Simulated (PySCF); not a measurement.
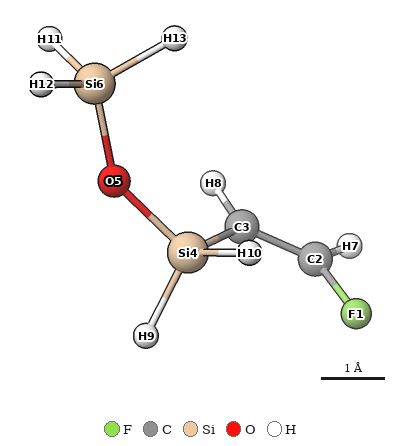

Figure 1. The structure (ball-and-stick view, seen at a tilt; atoms are numbered from 1 in the order of the input).

**Two runs on C2H7FOSi2**

System: C2H7FOSi2.
Method of the first run: GIAO PBE0/6-31G* NMR shielding, non-relativistic, gas phase (PySCF 2.14.0).

The geometry comes from this level: PBE0-D3(BJ)/def2-SVP. Text and figures count atoms from 1; the logs count them from 0 in places.

## The input, the first run
```
{"job": {"kind": "nmr", "xc": "PBE0", "basis": "6-31G*", "pop": true}, "charge": 0, "multiplicity": 1}
F      3.114723     0.573413     0.785528
C      2.685489     0.177757    -0.412280
C      1.446236    -0.265815    -0.600961
Si     0.168699    -0.382959     0.756114
O     -1.324993    -0.562222     0.054460
Si    -2.556075     0.200115    -0.748206
H      3.468786     0.268987    -1.172895
H      1.196708    -0.579706    -1.619654
H      0.408860    -1.578513     1.612342
H      0.197586     0.848173     1.600794
H     -2.773118    -0.469967    -2.063684
H     -3.808416     0.115508     0.057517
H     -2.218783     1.638614    -0.981994
```

The first line tells a small driver script what to run in PySCF; the rest is the geometry in Å.

Launched with:
```bash
OMP_NUM_THREADS=1 python <driver script> task.json out
```

Hardware: 1 CPU thread, shared host.

## Output (the first run)
```
coarse grid: 11936 points
cycle   1  E = -833.8691746898  dE =  4.971e-01  |g| = 8.334e-01  |ddm| = 3.232e+00
cycle   2  E = -833.6346168614  dE =  2.346e-01  |g| = 1.362e+00  |ddm| = 1.663e+00
cycle   3  E = -833.9988935116  dE = -3.643e-01  |g| = 1.250e-01  |ddm| = 1.179e+00
cycle   4  E = -834.0020793537  dE = -3.186e-03  |g| = 4.867e-02  |ddm| = 1.604e-01
cycle   5  E = -834.0024593550  dE = -3.800e-04  |g| = 1.337e-02  |ddm| = 4.138e-02
cycle   6  E = -834.0024947717  dE = -3.542e-05  |g| = 2.636e-03  |ddm| = 1.265e-02
cycle   7  E = -834.0024964234  dE = -1.652e-06  |g| = 4.218e-04  |ddm| = 2.769e-03
final grid: 106688 points
cycle   8  E = -833.9503541542  dE = -8.232e-06  |g| = 7.350e-03  |ddm| = 1.335e-02
cycle   9  E = -833.9503401953  dE =  1.396e-05  |g| = 1.132e-02  |ddm| = 1.441e-02
cycle  10  E = -833.9503656196  dE = -2.542e-05  |g| = 8.716e-04  |ddm| = 8.826e-03
cycle  11  E = -833.9503657988  dE = -1.792e-07  |g| = 1.519e-04  |ddm| = 8.690e-04
cycle  12  E = -833.9503658027  dE = -3.901e-09  |g| = 8.593e-05  |ddm| = 1.829e-04
cycle  13  E = -833.9503658044  dE = -1.700e-09  |g| = 1.450e-05  |ddm| = 7.193e-05
cycle  14  E = -833.9503658044  dE = -3.297e-11  |g| = 8.669e-06  |ddm| = 1.649e-05
converged SCF energy = -833.9503658044

GIAO shielding tensors (ppm)
atom      isotropic    diamagn.    paramagn.     s11        s22        s33       span
  0 F      273.996     474.071    -200.075    155.234    272.215    394.538    239.303
  1 C       39.919     247.331    -207.412    -64.629     87.726     96.659    161.288
  2 C       97.024     260.576    -163.551     -0.143    126.638    164.579    164.722
  3 Si     425.874     882.001    -456.128    392.218    400.675    484.729     92.511
  4 O      328.548     394.305     -65.757    268.351    350.894    366.400     98.049
  5 Si     428.705     880.110    -451.405    390.010    398.057    498.048    108.038
  6 H       25.066      26.272      -1.207     22.287     24.668     28.242      5.956
  7 H       27.583      30.962      -3.379     26.295     26.839     29.615      3.320
  8 H       26.332      29.601      -3.268     22.697     25.518     30.783      8.086
  9 H       26.163      31.190      -5.027     22.337     25.907     30.246      7.909
 10 H       26.712      28.878      -2.165     23.422     25.163     31.552      8.130
 11 H       26.693      28.098      -1.405     23.361     24.978     31.739      8.378
 12 H       26.634      29.833      -3.199     23.440     25.472     30.990      7.550
```

For the second run the input was changed thus:
```diff
-"basis": "6-31G*"
+"basis": "cc-pVTZ"
```

What does this change do to the results?

The total energy of the second run is 107.9 kcal/mol lower, which measures the change of settings and not a stability. The HOMO goes from −7.53 to −7.78 eV. The LUMO goes from −0.12 to −0.50 eV. The dipole moment goes from 1.60 to 1.50 D. Of all shieldings, the largest change is that of Si4, by −42.5 ppm. The number of SCF iterations is the same. The basis functions go from 106 to 286.

## Output (the second run)
```
coarse grid: 11936 points
cycle   1  E = -833.9827934802  dE =  4.874e-01  |g| = 8.844e-01  |ddm| = 6.630e+00
cycle   2  E = -833.7139092275  dE =  2.689e-01  |g| = 1.474e+00  |ddm| = 2.578e+00
cycle   3  E = -834.1146210127  dE = -4.007e-01  |g| = 1.427e-01  |ddm| = 1.649e+00
cycle   4  E = -834.1183795484  dE = -3.759e-03  |g| = 6.059e-02  |ddm| = 2.771e-01
cycle   5  E = -834.1189213912  dE = -5.418e-04  |g| = 1.554e-02  |ddm| = 9.230e-02
cycle   6  E = -834.1189586534  dE = -3.726e-05  |g| = 4.234e-03  |ddm| = 2.361e-02
cycle   7  E = -834.1189623266  dE = -3.673e-06  |g| = 5.621e-04  |ddm| = 6.291e-03
final grid: 106688 points
cycle   8  E = -834.1223452263  dE = -3.754e-05  |g| = 7.918e-03  |ddm| = 7.063e-02
cycle   9  E = -834.1223295724  dE =  1.565e-05  |g| = 1.226e-02  |ddm| = 2.369e-02
cycle  10  E = -834.1223568503  dE = -2.728e-05  |g| = 1.055e-03  |ddm| = 1.401e-02
cycle  11  E = -834.1223570609  dE = -2.106e-07  |g| = 2.162e-04  |ddm| = 1.833e-03
cycle  12  E = -834.1223570704  dE = -9.543e-09  |g| = 9.547e-05  |ddm| = 3.583e-04
cycle  13  E = -834.1223570720  dE = -1.573e-09  |g| = 2.337e-05  |ddm| = 1.367e-04
cycle  14  E = -834.1223570721  dE = -1.155e-10  |g| = 6.873e-06  |ddm| = 3.711e-05
converged SCF energy = -834.1223570721

GIAO shielding tensors (ppm)
atom      isotropic    diamagn.    paramagn.     s11        s22        s33       span
  0 F      261.313     473.733    -212.420    139.473    254.456    390.010    250.537
  1 C       19.932     245.976    -226.045    -93.787     72.861     80.721    174.508
  2 C       81.842     254.110    -172.268    -27.856    117.696    155.686    183.542
  3 Si     383.394     888.188    -504.794    345.857    356.385    447.941    102.084
  4 O      325.753     374.496     -48.743    274.068    342.798    360.394     86.326
  5 Si     393.505     884.518    -491.013    347.592    357.141    475.782    128.190
  6 H       24.261      27.930      -3.669     21.480     23.468     27.833      6.352
  7 H       26.359      31.882      -5.523     24.271     25.931     28.874      4.602
  8 H       25.914      29.608      -3.694     22.502     25.041     30.198      7.697
  9 H       25.732      31.005      -5.272     22.374     25.286     29.537      7.162
 10 H       26.210      29.085      -2.875     23.080     24.611     30.940      7.860
 11 H       26.212      28.126      -1.914     23.077     24.418     31.140      8.063
 12 H       26.168      30.140      -3.972     23.115     24.826     30.563      7.448
```

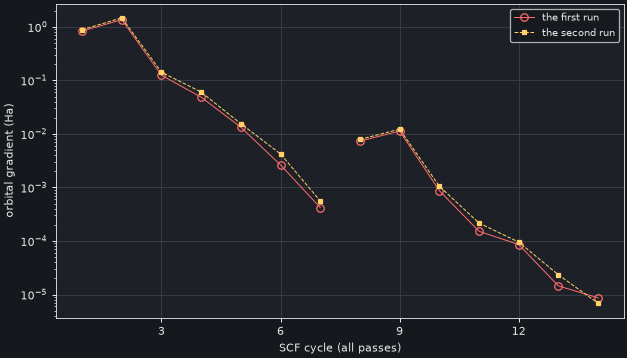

Figure 2. Convergence of the two runs: orbital gradient against the SCF cycle. A break in a curve parts two SCF passes (coarse and final grid). The first run takes 14 cycles in all, and the second run takes 14.

## The two runs side by side

```csv
quantity,the first run,the second run
outcome,converged,converged
total energy (hartree),−833.950366,−834.122357
HOMO (eV),−7.53,−7.78
LUMO (eV),−0.12,−0.50
dipole moment (D),1.60,1.50
shielding of F1 (ppm),274.0,261.3
shielding of C2 (ppm),39.9,19.9
shielding of C3 (ppm),97.0,81.8
shielding of Si4 (ppm),425.9,383.4
shielding of O5 (ppm),328.5,325.8
shielding of Si6 (ppm),428.7,393.5
shielding of H8 (ppm),27.6,26.4
SCF iterations,14,14
basis functions,106,286
wall time (shared host),9.1 s,38 s
```

Hardware for the timed runs behind this: one thread of Arm Neoverse V1. The machines were shared with other jobs.
